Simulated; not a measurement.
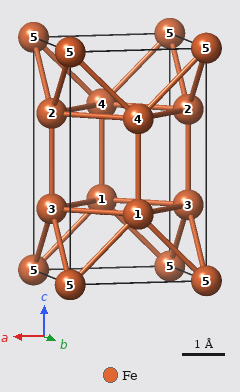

Solid Fe (built on the K_65 type), before the relaxation. Style: ball-and-stick. Shown: the cell of the calculation, from a free direction.

Case: K type (Cmmm, No. 65).

Computed with DFT PBE, scalar-relativistic, plane waves, PAW.

Input
```yaml
crystal:
  lattice:
    - [3.3928781253, 0.0, 0.0]
    - [0.0, 3.3928781253, 0.0]
    - [0.0, 0.0, 5.6294688275]
  atoms:
    - { symbol: Fe, position: [0.5, 0.0, 0.2946975334], spin: 2.03 }
    - { symbol: Fe, position: [0.0, 0.5, 0.7053024666], spin: 2.03 }
    - { symbol: Fe, position: [0.0, 0.5, 0.2946975334], spin: 2.03 }
    - { symbol: Fe, position: [0.5, 0.0, 0.7053024666], spin: 2.03 }
    - { symbol: Fe, position: [0.0, 0.0, 0.0], spin: 2.03 }
basis:
  ecutwfc: 420
kpoints:
  mp_grid: { grid: [12, 12, 8] }
hamiltonian:
  xc: pbe
scf:
  occupations: { method: gaussian, width: 0.1 }
output:
  forces: true
  stress: true
  eigenvalues: true
  populations: true
magnetization:
  spin_polarized: true
relax:
  adjacent_minimum: "off"
  f_tol: 0.01
  max_steps: 80
  cell: { stress_tol: 0.05 }
```

Q: Predict the outcome.

A: The largest moves relative to the cell, 0.009 Å, are those of Fe1, Fe2, Fe3 and Fe4. Fe1 goes along +c. The drawn cell changes as follows: a = b 3.393 → 3.385 Å (−0.2 %), c 5.629 → 5.682 Å (+0.9 %); the volume changes by +0.5 %. Among the contacts that change: Fe1–Fe5 2.373 → 2.387 Å, Fe1–Fe3 2.399 → 2.394 Å. The space group stays P4/mmm (No. 123). Over 3 accepted moves (4 points after the start) the energy falls by 2.0 meV per cell of the calculation. Largest force component: 0.04 eV/Å at the start, under 0.0001 eV/Å at the end. Pressure: 0.55 GPa at the start and −0.03 GPa at the end. At 1 point the geometry stayed and the basis and grid were re-selected for the new cell (energy shift of 0.2 meV per cell of the calculation at most each time). The run may lie on a higher electronic state than the lowest, so the end point isn't shown to be the ground-state structure.

History of the run:

```csv
step,"E − E(0), meV/atom","largest force component, eV/Å","pressure, GPa","volume, Å³/atom",note
0,0.00,0.0402,0.55,12.961,
1,-0.13,0.0282,0.31,12.983,
2,-0.34,0.0024,-0.10,13.025,
3,-0.37,0.0000,-0.03,13.021,
4,-0.40,0.0000,-0.03,13.021,"same geometry, new basis"
```

The structure at the end:

```
CELL_PARAMETERS angstrom
3.38496 0.00000 0.00000
0.00000 3.38496 0.00000
0.00000 0.00000 5.68196
ATOMIC_POSITIONS crystal
Fe 0.50000 0.00000 0.29636
Fe 0.00000 0.50000 0.70364
Fe 0.00000 0.50000 0.29636
Fe 0.50000 0.00000 0.70364
Fe 0.00000 0.00000 0.00000
```

After the run, drawn alike:

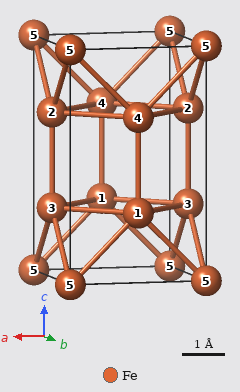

Run time: the PBE cell relaxation behind this (5 atoms in its input) took 3.3 min of wall time on one thread (processor not recorded). The program was a development build.
